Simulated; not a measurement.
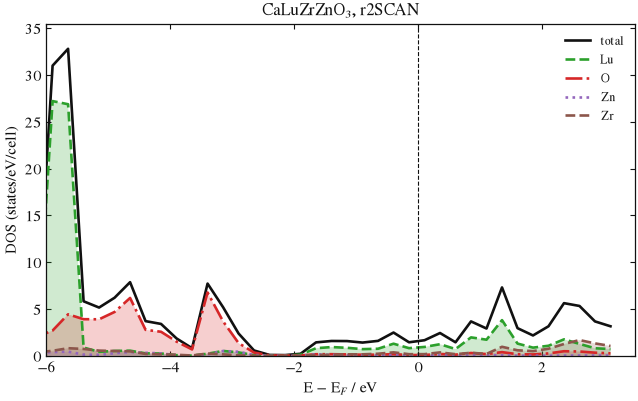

Density of states. Energies are counted from the Fermi level. The partial curves are projected on Löwdin-orthogonalised atomic shells.

The material is CaLuZrZnO$_{3}$ (interface cell), 7 atoms in the cell.

DFT with r2SCAN, PAW plane waves, no spin polarisation, 4×5×3 k mesh.

> Metal or insulator, and how many states lie at the Fermi level?

It is a metal. The density of states at the Fermi level is about 1.6 per eV and cell (mean within 0.25 eV), or 0.22 per atom.

> Where is the tallest peak in the window, and which states make it?

The tallest peak in the window is at −5.7 eV; by projected weight it is Lu (80 %) and O (15 %).

The electron count is odd and the run has no spin polarisation, so a magnetic state may lie lower. The atoms aren't at rest in this cell (largest force 2.9 eV/Å), so the relaxed material can differ. Spin-orbit coupling is left out, which matters for Lu.

The run behind this (7 atoms in its input) took 41 s on 2 threads (processor not recorded). The program was a development build.
